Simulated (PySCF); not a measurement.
# Single-point calculation, with input and output: SF4

SF4, computed with RPA/STO-3G, RHF (PySCF 2.14.0).

The geometry comes from this level: PBE0-D4/def2-TZVP.

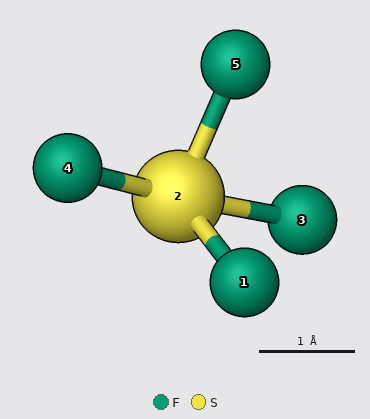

Figure 1. The structure as given in the input (ball-and-stick view, seen at a tilt; atoms are numbered from 1 in the order of the input). Bond lengths as drawn: F–S 1.55 to 1.65 Å.

Results in brief

```csv
quantity,value
outcome,converged
total energy,−785.142718 hartree
SCF energy,−785.004887 hartree
correlation energy,−0.137831 hartree
basis functions,29
HOMO of the SCF reference,−6.88 eV
LUMO of the SCF reference,8.58 eV
hardware,"1 thread of Arm Neoverse V1, 24 GiB of memory available, shared host"
wall time,0.92 s
peak memory,0.12 GiB
```

The input (run.py)
```python
from pyscf import gto
from pyscf.gw.rpa import RPA

molecule = gto.Mole()
molecule.atom = [
    ('F', (-0.561200, -0.228000, 1.172800)),
    ('S', (0.064000, -0.357400, -0.243000)),
    ('F', (1.536700, -0.462000, 0.491400)),
    ('F', (-1.440100, -0.077300, -0.858200)),
    ('F', (0.400600, 1.124600, -0.563100)),
]
molecule.basis = 'sto-3g'
molecule.spin = 0
molecule.verbose = 3
molecule.max_memory = 1860
molecule.build()

mf = molecule.RHF()
mf.conv_tol = 1e-10
mf.kernel()
if not mf.converged:
    mf = mf.newton().run(mf.mo_coeff, mf.mo_occ)

rpa = RPA(mf, frozen=9)
rpa.kernel()
e_exx = mf.e_tot
etot = e_exx + rpa.e_corr
print(f'total energy: {etot:.8f} hartree')
```

Launch command:
```bash
OMP_NUM_THREADS=1 python run.py
```

The program's output
```
converged SCF energy = -785.004886890032
E(RPA) = -784.950692061964  E_corr = -0.137831213013369  E_hf = -784.812860848951
total energy: -785.14271810 hartree
```

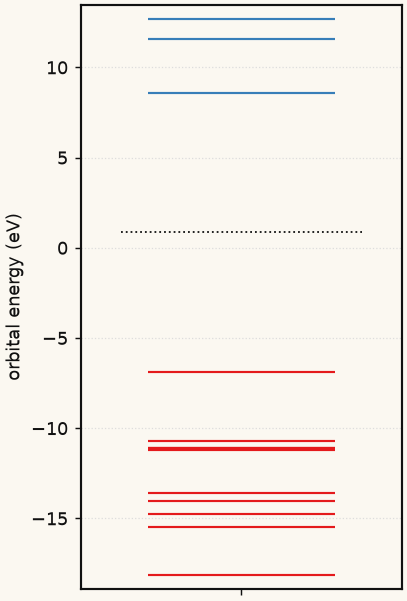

Figure 2. Orbital energies near the frontier (SCF reference); the dotted line parts filled from empty levels, and levels within 0.02 eV of each other stand side by side. Highest filled −6.88 eV, lowest empty 8.58 eV, 15.46 eV apart.
